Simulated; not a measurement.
# Geometry relaxation, with input and output: AlNH5Br

System: AlNH5Br.
Method: RKS B3LYP-D4/def2-SVP.

The input holds or restrains some coordinates. It belongs to a series of runs on one base structure; here: pulled along the bonds that form and break, towards end B. Figures and captions count atoms from 1; the log counts them from 0 in places.

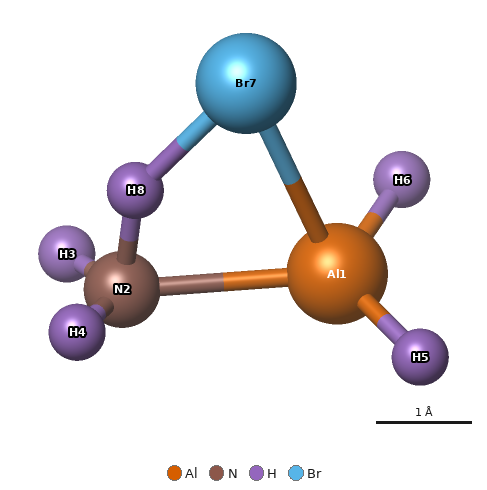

Fig. 1: The starting structure (ball-and-stick view, seen at a tilt; atoms are numbered from 1 in the order of the input). Sticks mark near contacts.

Input
```yaml
crystal:
  periodic: [false, false, false]
  atoms:
    - { symbol: Al, position_ang: [0.0, 0.0, 0.0] }
    - { symbol: "N", position_ang: [0.0, 0.0, 2.27] }
    - { symbol: H, position_ang: [-0.877, -0.2713, 2.8] }
    - { symbol: H, position_ang: [0.877, 0.2713, 2.8] }
    - { symbol: H, position_ang: [1.351, 0.0, -0.78] }
    - { symbol: H, position_ang: [-1.351, 0.0, -0.78] }
    - { symbol: Br, position_ang: [-0.339, 2.5493, 0.8545] }
    - { symbol: H, position_ang: [-0.1688, 1.2694, 2.0782] }
basis:
  gaussian: { orbitals: def2-SVP }
hamiltonian:
  xc: b3lyp
  dispersion: d4
relax:
  f_tol: 0.15
  max_steps: 25
  restrain:
    - { distance: [0, 6], at: 2.41, k: 30.0 }
    - { distance: [7, 1], at: 1.06, k: 30.0 }
    - { distance: [0, 1], at: 3.12, k: 30.0 }
    - { distance: [7, 6], at: 2.75, k: 30.0 }
```

Hardware: 2 threads of Intel Xeon @ 2.50GHz (Skylake/Cascade Lake), 32 GiB of memory available, shared host.

Run as:
```bash
dft run input.yaml --threads 2 --pin off --max-ram 3072MiB --backend cpu --events-out ev --progress --plain --runs-dir out
```

Log
```
The last accepted step is kept in [file] (removed where the run ends without a failure and the disk answers)
Engine: dft, x86_64-unknown-linux-gnu
Functional definition: B3LYP
  parameter a0 = 0.2
  parameter ax = 0.72
  parameter ac = 0.81
  exchange = (1 - a0 - ax)*slater_x + ax*b88_x + a0*exact_x
  correlation = (1 - ac)*vwn_rpa_c + ac*lyp_c
936 factors; integrals over basis functions are off by at most 3.1e-4 eV
mean field evaluation 1: about -78199.8839 eV, gradient 4.8e1 eV
mean field evaluation 2: about -78189.6496 eV, gradient 7.9e1 eV
mean field evaluation 4: about -78204.8091 eV, gradient 3.5e0 eV
mean field evaluation 8: about -78204.8426 eV, gradient 2.3e-2 eV
mean field -78204.84257501 eV, -2873.9749554856 hartree, gradient 2.1e-5 eV, S^2 0.000000; 0 other end points of the search recorded, 0 dependent functions left out
the calculation of the forces begins
reference -78204.84283550 eV, -2873.9749650582 hartree; 30, 30 occupied and 59, 59 virtual orbitals, 936 factors
relax step   1: F+E_penalty+E_count = -78205.07717665 eV  Δ(F+E_penalty+E_count) = +0.000e0 eV  max|allowed force component| = 2.753e0 eV/Å  E_restraint = 27.15971071 eV  max|allowed force component, restraints' pulls added| = 3.043e1 eV/Å  Δτ_max = 0.0000 Å  (23 SCF iters, accepted)
  distance Al 0 - Br 6 = 2.7100 Å
  distance H 7 - N 1 = 1.2949 Å
  distance Al 0 - N 1 = 2.2700 Å
  distance H 7 - Br 6 = 1.7789 Å
these checks for a lower state are left out or cut short: starts, cluster_reference, orbital_swaps, neighbouring_geometries, increment
936 factors; integrals over basis functions are off by at most 5.4e-4 eV
mean field evaluation 16: about -78205.1075 eV, gradient 5.6e-1 eV
mean field -78205.12019278 eV, -2873.9851577503 hartree, gradient 1.6e-5 eV, S^2 0.000000; 0 other end points of the search recorded, 0 dependent functions left out
the calculation of the forces begins
reference -78205.12045111 eV, -2873.9851672438 hartree; 30, 30 occupied and 59, 59 virtual orbitals, 936 factors
relax step   2: F+E_penalty+E_count = -78205.34588088 eV  Δ(F+E_penalty+E_count) = -2.687e-1 eV  max|allowed force component| = 3.704e0 eV/Å  E_restraint = 12.11240297 eV  max|allowed force component, restraints' pulls added| = 1.743e1 eV/Å  Δτ_max = 0.1950 Å  (27 SCF iters, accepted)
  distance Al 0 - Br 6 = 2.6604 Å
  distance H 7 - N 1 = 1.1350 Å
  distance Al 0 - N 1 = 2.5239 Å
  distance H 7 - Br 6 = 2.1305 Å
these checks for a lower state are left out or cut short: starts, cluster_reference, orbital_swaps, neighbouring_geometries, increment
936 factors; integrals over basis functions are off by at most 6.7e-4 eV
mean field -78205.21497365 eV, -2873.9886408830 hartree, gradient 9.2e-6 eV, S^2 0.000000; 0 other end points of the search recorded, 0 dependent functions left out
the calculation of the forces begins
reference -78205.21523426 eV, -2873.9886504604 hartree; 30, 30 occupied and 59, 59 virtual orbitals, 936 factors
relax step   3: F+E_penalty+E_count = -78205.43318128 eV  Δ(F+E_penalty+E_count) = -8.730e-2 eV  max|allowed force component| = 3.601e0 eV/Å  E_restraint = 3.47363691 eV  max|allowed force component, restraints' pulls added| = 8.488e0 eV/Å  Δτ_max = 0.1949 Å  (27 SCF iters, accepted)
  distance Al 0 - Br 6 = 2.5418 Å
  distance H 7 - N 1 = 0.9996 Å
  distance Al 0 - N 1 = 2.7775 Å
  distance H 7 - Br 6 = 2.4446 Å
these checks for a lower state are left out or cut short: starts, cluster_reference, orbital_swaps, neighbouring_geometries, increment
936 factors; integrals over basis functions are off by at most 6.8e-4 eV
mean field evaluation 32: about -78205.5299 eV, gradient 2.7e-4 eV
mean field -78205.52991532 eV, -2874.0002147758 hartree, gradient 1.2e-5 eV, S^2 0.000000; 0 other end points of the search recorded, 0 dependent functions left out
the calculation of the forces begins
reference -78205.53017971 eV, -2874.0002244919 hartree; 30, 30 occupied and 59, 59 virtual orbitals, 936 factors
relax step   4: F+E_penalty+E_count = -78205.73729341 eV  Δ(F+E_penalty+E_count) = -3.041e-1 eV  max|allowed force component| = 2.970e0 eV/Å  E_restraint = 0.36892357 eV  max|allowed force component, restraints' pulls added| = 2.557e0 eV/Å  Δτ_max = 0.1948 Å  (27 SCF iters, accepted)
  distance Al 0 - Br 6 = 2.4225 Å
  distance H 7 - N 1 = 1.0259 Å
  distance Al 0 - N 1 = 2.9977 Å
  distance H 7 - Br 6 = 2.6587 Å
these checks for a lower state are left out or cut short: starts, cluster_reference, orbital_swaps, neighbouring_geometries, increment
936 factors; integrals over basis functions are off by at most 7.2e-4 eV
mean field -78205.94138788 eV, -2874.0153361136 hartree, gradient 2.4e-5 eV, S^2 0.000000; 0 other end points of the search recorded, 0 dependent functions left out
the calculation of the forces begins
reference -78205.94165566 eV, -2874.0153459545 hartree; 30, 30 occupied and 59, 59 virtual orbitals, 936 factors
relax step   5: F+E_penalty+E_count = -78206.14377654 eV  Δ(F+E_penalty+E_count) = -4.065e-1 eV  max|allowed force component| = 3.878e0 eV/Å  E_restraint = 0.03881884 eV  max|allowed force component, restraints' pulls added| = 3.804e0 eV/Å  Δτ_max = 0.1940 Å  (26 SCF iters, accepted)
  distance Al 0 - Br 6 = 2.3751 Å
  distance H 7 - N 1 = 1.0510 Å
  distance Al 0 - N 1 = 3.1082 Å
  distance H 7 - Br 6 = 2.7840 Å
these checks for a lower state are left out or cut short: starts, cluster_reference, orbital_swaps, neighbouring_geometries, increment
936 factors; integrals over basis functions are off by at most 7.6e-4 eV
mean field -78206.10997638 eV, -2874.0215316267 hartree, gradient 7.8e-6 eV, S^2 0.000000; 0 other end points of the search recorded, 0 dependent functions left out
the calculation of the forces begins
reference -78206.11024557 eV, -2874.0215415193 hartree; 30, 30 occupied and 59, 59 virtual orbitals, 936 factors
relax step   6: F+E_penalty+E_count = -78206.30823518 eV  Δ(F+E_penalty+E_count) = -1.645e-1 eV  max|allowed force component| = 1.814e0 eV/Å  E_restraint = 0.02602996 eV  max|allowed force component, restraints' pulls added| = 1.167e0 eV/Å  Δτ_max = 0.2000 Å  (26 SCF iters, accepted)
  distance Al 0 - Br 6 = 2.3808 Å
  distance H 7 - N 1 = 1.0492 Å
  distance Al 0 - N 1 = 3.0997 Å
  distance H 7 - Br 6 = 2.7688 Å
these checks for a lower state are left out or cut short: starts, cluster_reference, orbital_swaps, neighbouring_geometries, increment
936 factors; integrals over basis functions are off by at most 8.3e-4 eV
mean field -78206.15907750 eV, -2874.0233360594 hartree, gradient 9.7e-6 eV, S^2 0.000000; 0 other end points of the search recorded, 0 dependent functions left out
the calculation of the forces begins
reference -78206.15935002 eV, -2874.0233460744 hartree; 30, 30 occupied and 59, 59 virtual orbitals, 936 factors
relax step   7: F+E_penalty+E_count = -78206.36048275 eV  Δ(F+E_penalty+E_count) = -5.225e-2 eV  max|allowed force component| = 1.038e0 eV/Å  E_restraint = 0.02762569 eV  max|allowed force component, restraints' pulls added| = 2.116e-1 eV/Å  Δτ_max = 0.1995 Å  (25 SCF iters, accepted)
  distance Al 0 - Br 6 = 2.3845 Å
  distance H 7 - N 1 = 1.0366 Å
  distance Al 0 - N 1 = 3.0949 Å
  distance H 7 - Br 6 = 2.7533 Å
these checks for a lower state are left out or cut short: starts, cluster_reference, orbital_swaps, neighbouring_geometries, increment
936 factors; integrals over basis functions are off by at most 8.1e-4 eV
mean field -78206.17614463 eV, -2874.0239632649 hartree, gradient 4.7e-5 eV, S^2 0.000000; 0 other end points of the search recorded, 0 dependent functions left out
the calculation of the forces begins
reference -78206.17641726 eV, -2874.0239732839 hartree; 30, 30 occupied and 59, 59 virtual orbitals, 936 factors
relax step   8: F+E_penalty+E_count = -78206.37692777 eV  Δ(F+E_penalty+E_count) = -1.645e-2 eV  max|allowed force component| = 1.060e0 eV/Å  E_restraint = 0.02805702 eV  max|allowed force component, restraints' pulls added| = 2.185e-2 eV/Å  Δτ_max = 0.0788 Å  (22 SCF iters, accepted)
  distance Al 0 - Br 6 = 2.3831 Å
  distance H 7 - N 1 = 1.0393 Å
  distance Al 0 - N 1 = 3.0938 Å
  distance H 7 - Br 6 = 2.7557 Å
936 factors; integrals over basis functions are off by at most 8.1e-4 eV
mean field evaluation 64: about -78200.9067 eV, gradient 5.0e1 eV
```

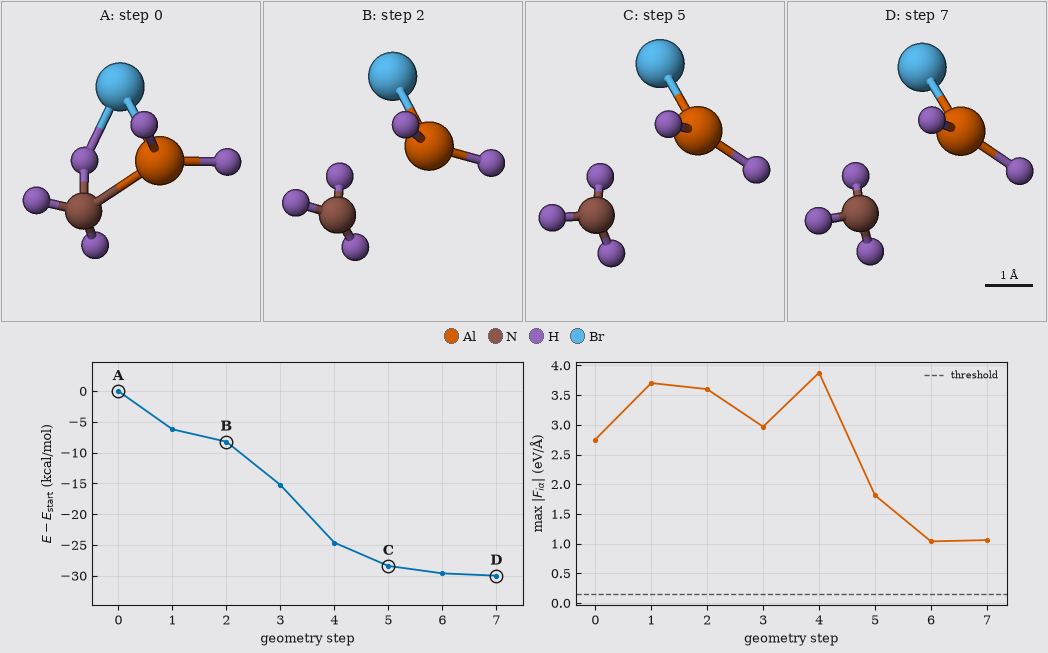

Fig. 2: Frames of the restrained relaxation (ball-and-stick view, seen at a tilt) above the curves, on which the letters mark them (the first geometry is step 0 here and step 1 in the log).

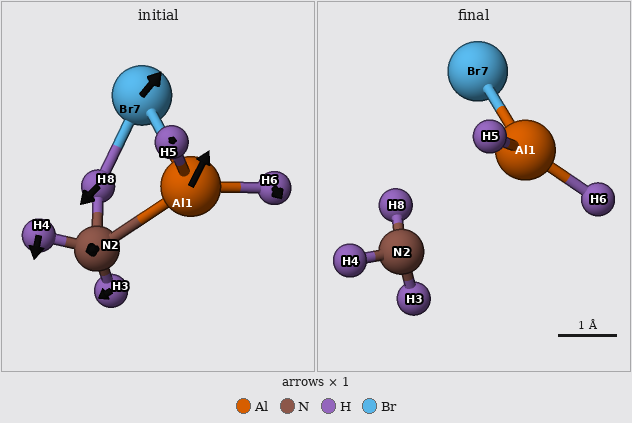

Fig. 3: Before (left) and after (right) the restrained relaxation, at one scale (ball-and-stick view, seen at a tilt). The black arrows give the displacements, at true length. Over 7 geometry steps the energy falls by 30.0 kcal/mol. The largest force component goes from 2.8 to 1.1 eV/Å. Al1 moves most after the best rigid fit: 0.72 Å. Largest moves by element: Al 0.72 Å, Br 0.59 Å, H 0.49 Å, N 0.30 Å. Among the contacts that change: Br7–H8 1.779 → 2.756 Å, Al1–N2 2.270 → 3.094 Å, Al1–Br7 2.710 → 2.383 Å, N2–H8 1.295 → 1.039 Å. Bonds break: Br7–H8 (1.78 → 2.76 Å). Among the angles that change: H6–Al1–Br7 92.8° → 116.2°, H4–N2–H8 86.0° → 108.0°, H3–N2–H4 120.0° → 108.2°. (Atoms are counted from 1 in the order of the input.)

```
mean field -78206.17614463 eV, -2874.0239632649 hartree, gradient 4.7e-5 eV, S^2 0.000000; 1 other end points of the search recorded, 0 dependent functions left out
the calculation of the forces begins
reference -78206.17641726 eV, -2874.0239732839 hartree; 30, 30 occupied and 59, 59 virtual orbitals, 936 factors
Total energy: -78206.37720040 eV, -2874.0313519285 hartree
Atom 0 at    -0.061461     0.496206    -0.518887 Å, force    -0.070902     0.648796     1.060094 eV/Å
Atom 1 at    -0.029079     0.103954     2.549813 Å, force    -0.085149     0.724765    -0.800283 eV/Å
Atom 2 at    -0.803892    -0.312721     3.065215 Å, force    -0.001469     0.000159     0.005935 eV/Å
Atom 3 at     0.835322    -0.106649     3.047521 Å, force     0.005359     0.002960     0.021724 eV/Å
Atom 4 at     1.399502     0.042854    -0.892519 Å, force    -0.007636    -0.004606    -0.001192 eV/Å
Atom 5 at    -1.398018    -0.262117    -0.859148 Å, force     0.001693    -0.002444    -0.014984 eV/Å
Atom 6 at    -0.292582     2.721930     0.300825 Å, force     0.067045    -0.642596    -0.412576 eV/Å
Atom 7 at    -0.157593     1.135243     2.549880 Å, force     0.091059    -0.727034     0.141282 eV/Å
Dipole moment:     0.038494    -0.362106     0.473931 e Å
```

Trajectory as extended XYZ (Å, eV, eV/Å), 8 frames, from step=1 to step=8
```
8
Properties=species:S:1:pos:R:3:forces:R:3 step=1 energy=-78205.07718
Al    0.0000    0.0000    0.0000   -0.1614   1.9837   1.6715
N     0.0000    0.0000    2.2700   -0.2747   2.7528  -1.1194
H    -0.8770   -0.2713    2.8000    1.7844   0.1316  -0.2025
H     0.8770    0.2713    2.8000   -1.2421  -1.5476  -0.1193
H     1.3510    0.0000   -0.7800    0.3873  -0.4237   0.2664
H    -1.3510    0.0000   -0.7800   -0.3564  -0.6939   0.2123
Br   -0.3390    2.5493    0.8545    0.1547   0.3594  -0.7694
H    -0.1688    1.2694    2.0782   -0.2917  -2.5623   0.0605
8
Properties=species:S:1:pos:R:3:forces:R:3 step=2 energy=-78205.34588
Al   -0.0098    0.0989   -0.1262   -0.0452   2.4988   1.9872
N    -0.0017    0.0141    2.3963   -0.3178   3.7037  -3.6217
H    -0.8758   -0.2752    2.8217    0.5683  -0.3942   1.1076
H     0.8826    0.2604    2.8232    0.2642  -1.5284   1.3448
H     1.3619   -0.0036   -0.7833    0.7820  -0.4866  -0.0028
H    -1.3641   -0.0067   -0.7852   -0.9603  -0.8097  -0.1856
Br   -0.3446    2.6086    0.6908    0.2878  -0.7149  -0.5609
H    -0.1562    1.1222    2.2054   -0.5790  -2.2687  -0.0686
8
Properties=species:S:1:pos:R:3:forces:R:3 step=3 energy=-78205.43318
Al   -0.0199    0.2364   -0.2641    0.0673   2.5174   1.8441
N    -0.0029    0.0343    2.5060    0.0576   1.0941  -3.6008
H    -0.8772   -0.2889    2.8561    0.0174  -0.9721   1.5914
H     0.9029    0.2334    2.8632    1.0080  -1.6648   1.8411
H     1.3802   -0.0128   -0.7870    0.8366  -0.4821  -0.1064
H    -1.3887   -0.0229   -0.7939   -1.1800  -0.8934  -0.3505
Br   -0.3418    2.6320    0.5223    0.3272  -0.9717  -0.4537
H    -0.1605    1.0073    2.3400   -1.1340   1.3725  -0.7652
8
Properties=species:S:1:pos:R:3:forces:R:3 step=4 energy=-78205.73729
Al   -0.0272    0.3841   -0.3909   -0.0469   1.6249   1.2816
N    -0.0006    0.0193    2.5845    0.1578   2.4944  -2.9698
H    -0.8770   -0.3454    2.9168    0.5163  -0.8933   1.3157
H     0.9427    0.1652    2.9285   -0.1553  -1.6206   1.2629
H     1.4058   -0.0287   -0.7910    0.3579  -0.2635  -0.0402
H    -1.4256   -0.0590   -0.8060   -0.5635  -0.6624  -0.1945
Br   -0.3309    2.6670    0.3605    0.2911  -0.7194  -0.3000
H    -0.1950    1.0162    2.4402   -0.5575   0.0398  -0.3559
8
Properties=species:S:1:pos:R:3:forces:R:3 step=5 energy=-78206.14378
Al   -0.0501    0.4917   -0.4996   -0.1341   0.6009   1.1628
N     0.0016    0.1020    2.5836   -3.8784   1.9454  -2.4414
H    -0.7977   -0.4349    2.9604    1.2301   0.0989   0.2287
H     0.8975    0.0523    2.9303    2.3894  -0.8869   1.5914
H     1.4041   -0.0448   -0.7978   -0.0763   0.0254  -0.0604
H    -1.4415   -0.1815   -0.8316    0.1308  -0.0441  -0.0466
Br   -0.2547    2.7157    0.3087    0.1058  -0.5399  -0.4181
H    -0.2670    1.1182    2.5887    0.2326  -1.1997  -0.0165
8
Properties=species:S:1:pos:R:3:forces:R:3 step=6 energy=-78206.30824
Al   -0.0699    0.5250   -0.4898    0.0151   0.5586   0.9623
N     0.0266    0.0568    2.5728   -1.1173   1.3746  -1.8137
H    -0.7815   -0.4153    2.9806    0.3577   0.0162   0.2294
H     0.8636    0.0079    3.1224    0.3975  -0.2184   0.5524
H     1.3739   -0.0083   -0.8124    0.0090   0.0398  -0.0571
H    -1.4344   -0.1922   -0.8062   -0.0069  -0.0158  -0.0090
Br   -0.2648    2.7793    0.2505    0.0734  -0.7254  -0.3075
H    -0.2212    1.0655    2.4248    0.2714  -1.0297   0.4432
8
Properties=species:S:1:pos:R:3:forces:R:3 step=7 energy=-78206.36048
Al   -0.0273    0.4853   -0.5168   -0.2225   0.7087   1.0380
N    -0.0765    0.1057    2.5543    0.1493   0.6315  -0.7872
H    -0.8187   -0.3020    3.1230    0.0700  -0.0316  -0.0139
H     0.8306   -0.1175    2.9708   -0.1869   0.0172   0.0691
H     1.4287    0.0686   -0.9610   -0.0513  -0.0306   0.0558
H    -1.3825   -0.2670   -0.7990    0.0647  -0.0359  -0.0560
Br   -0.2757    2.7093    0.3067    0.1145  -0.6229  -0.4157
H    -0.1863    1.1364    2.5647    0.0623  -0.6364   0.1099
8
Properties=species:S:1:pos:R:3:forces:R:3 step=8 energy=-78206.37693
Al   -0.0615    0.4962   -0.5189   -0.0709   0.6488   1.0601
N    -0.0291    0.1040    2.5498   -0.0851   0.7248  -0.8003
H    -0.8039   -0.3127    3.0652   -0.0015   0.0002   0.0059
H     0.8353   -0.1066    3.0475    0.0054   0.0030   0.0217
H     1.3995    0.0429   -0.8925   -0.0076  -0.0046  -0.0012
H    -1.3980   -0.2621   -0.8591    0.0017  -0.0024  -0.0150
Br   -0.2926    2.7219    0.3008    0.0670  -0.6426  -0.4126
H    -0.1576    1.1352    2.5499    0.0911  -0.7270   0.1413
```

Key numbers

- outcome: converged under the restraints of the input
- total energy: −78206.3772 eV
- mean-field energy: −78206.1764 eV
- largest force (length of the vector) at the end, held atoms and coordinates included: 1.245 eV/Å
- wall time: 19 s (CPU time 35 s)
- peak memory: 0.2 GiB
